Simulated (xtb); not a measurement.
Geometry relaxation, with input and output: CH5BrSi (part 1 of 3)

CH5BrSi, SMILES [SiH3]CBr, computed with GFN-FF (xtb 6.7.1).

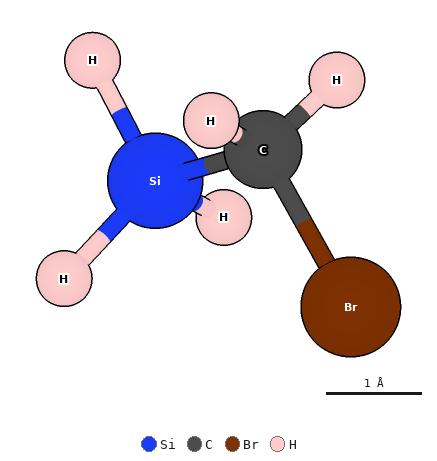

**Figure 1.** The input geometry (ball-and-stick view, seen at a tilt). Bond lengths as drawn: Br–C 1.95 Å, C–H 1.09 Å, C–Si 1.91 Å and H–Si 1.24 to 1.46 Å.

**The input (mol.json)**
```
{"schema_name": "qcschema_molecule", "schema_version": 2, "symbols": ["Si", "C", "Br", "H", "H", "H", "H", "H"], "geometry": [-1.78574394, 0.82775107, 0.19993491, 1.30673617, -1.03287328, 0.29958017, 3.74901821, 0.81966304, 2.36085563, -3.54388844, -0.6400937, -1.34780747, -1.23534231, 3.28785323, -0.92294035, -2.54343908, 1.04995073, 2.40936301, 1.11491007, -2.88248052, 1.17201003, 2.17614246, -1.26321199, -1.54758932], "molecular_charge": 0, "molecular_multiplicity": 1}
```

Run on 1 thread of Intel Xeon @ 2.90GHz (Ice Lake), 16 GiB of memory available, shared host.

Launched with:
```bash
xtb mol.json --cma --ohess tight --gff > run.log
```

**What the program printed**
```
* xtb version 6.7.1
   ID    Z sym.   atoms
    1   14 Si     1
    2    6 C      2
    3   35 Br     3
    4    1 H      4-8

           -------------------------------------------------
          |                Calculation Setup                |
           -------------------------------------------------

          program call               : xtb mol.json --cma --ohess tight --gff
          coordinate file            : mol.json
          omp threads                :                     1

          ==================== Thresholds ====================
          CN  :   150.00000
          rep :   500.00000
          disp:  2500.00000
          HB1 :   250.00000
          HB2 :   450.00000

          Pauling EN used:
          Z : 1  EN :  2.20
          Z : 6  EN :  2.55
          Z :14  EN :  1.90
          Z :35  EN :  2.96
          electric field strengths (au): 0.000

           -------------------------------------------------
          |           Force Field Initialization            |
           -------------------------------------------------

          distances ...
          ----------------------------------------
          generating topology and atomic info file ...
          pair mat ...
          computing topology distances matrix with Floyd-Warshall algo ...
          making topology EEQ charges ...
          #fragments for EEQ constrain: 1
          ----------------------------------------
          generating topology and atomic info file ...
          pair mat ...
          computing topology distances matrix with Floyd-Warshall algo ...
          making topology EEQ charges ...
          #fragments for EEQ constrain: 1
          rings ...
          # BATM   18
          # H in HB   3

  atom   neighbors  erfCN metchar sp-hybrid imet pi  qest     coordinates
    1  Si      4    3.58   0.08         3    0    0   0.053    0.651378    1.231770   -0.064659
    2  C       4    3.48   0.00         3    0    0  -0.035   -1.834252   -1.386780   -0.053551
    3  Br      1    1.16   0.00         0    0    0  -0.116   -5.191285    0.153655    0.000059
    4  H       1    0.96   0.01         0    0    0   0.008    3.117057   -0.016713   -0.118148
    5  H       1    0.96   0.01         0    0    0   0.008    0.300390    2.715449    2.235644
    6  H       1    0.98   0.00         0    0    0   0.008    0.290623    2.534716   -1.982271
    7  H       1    0.98   0.00         0    0    0   0.036   -1.778446   -2.567781   -1.733164
    8  H       1    0.98   0.00         0    0    0   0.036   -1.733585   -2.595439    1.604752

          #atoms :   8
          #bonds :   7
          #angl  :   12
          #tors  :   9
          #nmol  :   1
          #optfrag :   1
           -------------------------------------------------
          |                   G F N - F F                   |
          |          A general generic force-field          |
          |                  Version 1.0.3                  |
           -------------------------------------------------
          Number of HB bonds (bound hydrogen)     0
          Number of HB bonds (unbound hydrogen)   18
          Number of XB bonds                      0

 E+G (total)                   0 d,  0 h,  0 min,  0.000 sec
 distance/D3 list               ...        0 min,  0.000 sec (  0.920%)
 non bonded repulsion           ...        0 min,  0.000 sec ( 15.142%)
 dCN                            ...        0 min,  0.000 sec (  2.963%)
 EEQ energy and q               ...        0 min,  0.000 sec ( 13.524%)
 D3                             ...        0 min,  0.000 sec ( 10.697%)
 EEQ gradient                   ...        0 min,  0.000 sec (  5.413%)
 bonds                          ...        0 min,  0.000 sec (  7.784%)
 bend and torsion               ...        0 min,  0.000 sec ( 11.708%)
 bonded ATM                     ...        0 min,  0.000 sec (  4.396%)
 HB/XB (incl list setup)        ...        0 min,  0.000 sec ( 16.521%)

         :::::::::::::::::::::::::::::::::::::::::::::::::::::
         ::                     SUMMARY                     ::
         :::::::::::::::::::::::::::::::::::::::::::::::::::::
         :: total energy              -0.819700629555 Eh    ::
         :: gradient norm              0.147908187644 Eh/a0 ::
         ::.................................................::
         :: bond energy               -0.877730458204 Eh    ::
         :: angle energy               0.021269231021 Eh    ::
         :: torsion energy             0.000001132877 Eh    ::
         :: repulsion energy           0.044777552032 Eh    ::
         :: electrostat energy        -0.004389196212 Eh    ::
         :: dispersion energy         -0.003526287864 Eh    ::
         :: HB energy                  0.000000000000 Eh    ::
         :: XB energy                  0.000000000000 Eh    ::
         :: bonded atm energy         -0.000102603205 Eh    ::
         :: external energy            0.000000000000 Eh    ::
         :: add. restraining           0.000000000000 Eh    ::
         :: total charge               0.000000000000 e     ::
         :::::::::::::::::::::::::::::::::::::::::::::::::::::

      -----------------------------------------------------------
     |                   =====================                   |
     |                        A N C O P T                        |
     |                   =====================                   |
     |               Approximate Normal Coordinate               |
     |                Rational Function Optimizer                |
      -----------------------------------------------------------
      -----------------------------------------------------------
     |                   =====================                   |
     |                        A N C O P T                        |
     |                   =====================                   |
     |               Approximate Normal Coordinate               |
     |                Rational Function Optimizer                |
      -----------------------------------------------------------

          ...................................................
          :                      SETUP                      :
          :.................................................:
          :   optimization level             tight          :
          :   max. optcycles                   200          :
          :   ANC micro-cycles                  20          :
          :   degrees of freedom                18          :
          :.................................................:
          :   RF solver                   davidson          :
          :   write xtbopt.log                true          :
          :   linear?                        false          :
          :   energy convergence         0.1000000E-05 Eh   :
          :   grad. convergence          0.8000000E-03 Eh/α :
          :   maxmium RF displ.          1.0000000          :
          :   Hlow (freq-cutoff)         0.1000000E-01      :
          :   Hmax (freq-cutoff)         5.0000000          :
          :   S6 in model hess.         20.0000000          :
          ...................................................

generating ANC from exact Hessian ...
Using GFN-FF Lindh-Hessian
 Shifting diagonal of input Hessian by    9.1279235937698454E-003
 Lowest  eigenvalues of input Hessian
    0.000000    0.000000    0.000000    0.000000    0.000000    0.000000
    0.010000    0.023688    0.039453    0.040882    0.070412    0.085752
    0.092383    0.120437    0.153153    0.158171    0.244418    0.326988
 Highest eigenvalues
    0.505758    0.785444    0.841672    1.157443    1.221474    1.451967

........................................................................
.............................. CYCLE    1 ..............................
........................................................................
 * total energy  :    -0.8197006 Eh     change        0.0000000E+00 Eh
   gradient norm :     0.1479082 Eh/α   predicted     0.0000000E+00 (   0.00%)
   displ. norm   :     0.1452293 α      lambda       -0.1691600E-01
   maximum displ.:     0.0962706 α      in ANC's #18, #13, #2, ...

........................................................................
.............................. CYCLE    2 ..............................
........................................................................
 * total energy  :    -0.8328170 Eh     change       -0.1311633E-01 Eh
   gradient norm :     0.0839466 Eh/α   predicted    -0.8636392E-02 ( -34.16%)
   displ. norm   :     0.1933436 α      lambda       -0.1239375E-01
   maximum displ.:     0.1241672 α      in ANC's #18, #2, #13, ...

........................................................................
.............................. CYCLE    3 ..............................
........................................................................
 * total energy  :    -0.8403205 Eh     change       -0.7503572E-02 Eh
   gradient norm :     0.0203661 Eh/α   predicted    -0.6428523E-02 ( -14.33%)
   displ. norm   :     0.1016955 α      lambda       -0.1081335E-02
   maximum displ.:     0.0752068 α      in ANC's #2, #18, #3, ...

........................................................................
.............................. CYCLE    4 ..............................
........................................................................
 * total energy  :    -0.8409625 Eh     change       -0.6419987E-03 Eh
   gradient norm :     0.0043339 Eh/α   predicted    -0.5462602E-03 ( -14.91%)
   displ. norm   :     0.0527563 α      lambda       -0.1041819E-03
   maximum displ.:     0.0435531 α      in ANC's #2, #8, #3, ...

........................................................................
.............................. CYCLE    5 ..............................
........................................................................
 * total energy  :    -0.8410330 Eh     change       -0.7050722E-04 Eh
   gradient norm :     0.0026680 Eh/α   predicted    -0.5223521E-04 ( -25.92%)
   displ. norm   :     0.0491608 α      lambda       -0.5300214E-04
   maximum displ.:     0.0388703 α      in ANC's #2, #8, #5, ...

........................................................................
.............................. CYCLE    6 ..............................
........................................................................
 * total energy  :    -0.8410714 Eh     change       -0.3833083E-04 Eh
   gradient norm :     0.0029366 Eh/α   predicted    -0.2656394E-04 ( -30.70%)
   displ. norm   :     0.0512441 α      lambda       -0.4387688E-04
   maximum displ.:     0.0353007 α      in ANC's #2, #8, #5, ...

........................................................................
.............................. CYCLE    7 ..............................
........................................................................
 * total energy  :    -0.8411014 Eh     change       -0.3002458E-04 Eh
   gradient norm :     0.0025663 Eh/α   predicted    -0.2199798E-04 ( -26.73%)
   displ. norm   :     0.0307536 α      lambda       -0.2175648E-04
   maximum displ.:     0.0184494 α      in ANC's #5, #8, #2, ...

........................................................................
.............................. CYCLE    8 ..............................
........................................................................
 * total energy  :    -0.8411157 Eh     change       -0.1427214E-04 Eh
   gradient norm :     0.0014228 Eh/α   predicted    -0.1088928E-04 ( -23.70%)
   displ. norm   :     0.0210378 α      lambda       -0.7196245E-05
   maximum displ.:     0.0129247 α      in ANC's #5, #4, #8, ...

........................................................................
.............................. CYCLE    9 ..............................
........................................................................
 * total energy  :    -0.8411208 Eh     change       -0.5159121E-05 Eh
   gradient norm :     0.0005920 Eh/α   predicted    -0.3598970E-05 ( -30.24%)
   displ. norm   :     0.0091064 α      lambda       -0.1463867E-05
   maximum displ.:     0.0063282 α      in ANC's #2, #3, #4, ...

........................................................................
.............................. CYCLE   10 ..............................
........................................................................
 * total energy  :    -0.8411223 Eh     change       -0.1468858E-05 Eh
   gradient norm :     0.0002563 Eh/α   predicted    -0.7303830E-06 ( -50.28%)
   displ. norm   :     0.0071425 α      lambda       -0.5271471E-06
   maximum displ.:     0.0046116 α      in ANC's #3, #4, #1, ...

........................................................................
.............................. CYCLE   11 ..............................
........................................................................
 * total energy  :    -0.8411227 Eh     change       -0.4382586E-06 Eh
   gradient norm :     0.0000663 Eh/α   predicted    -0.2646981E-06 ( -39.60%)
   displ. norm   :     0.0020733 α      lambda       -0.3822986E-07
   maximum displ.:     0.0016855 α      in ANC's #1, #5, #3, ...

   *** GEOMETRY OPTIMIZATION CONVERGED AFTER 11 ITERATIONS ***

------------------------------------------------------------------------
 total energy gain   :        -0.0214221 Eh      -13.4426 kcal/mol
 total RMSD          :         0.1925102 a0        0.1019 Å
 total power (kW/mol):        -5.1130654 (step)********** (real)
------------------------------------------------------------------------

 ANCopt (total)                0 d,  0 h,  0 min,  0.002 sec
 optimizer setup                ...        0 min,  0.000 sec (  2.633%)
 model hessian                  ...        0 min,  0.000 sec (  5.389%)
 ANC generation                 ...        0 min,  0.000 sec (  5.905%)
 coordinate transformation      ...        0 min,  0.000 sec (  1.716%)
 single point calculation       ...        0 min,  0.000 sec ( 28.426%)
 optimization log               ...        0 min,  0.000 sec ( 16.617%)
 hessian update                 ...        0 min,  0.000 sec (  1.837%)
 rational function              ...        0 min,  0.000 sec ( 23.077%)
```

Cost: the xtb run behind this (8 atoms in its input) took 0.03 s of wall time on one thread of Intel Xeon Platinum 8375C (Ice Lake). The machine was shared, so the time is rough.
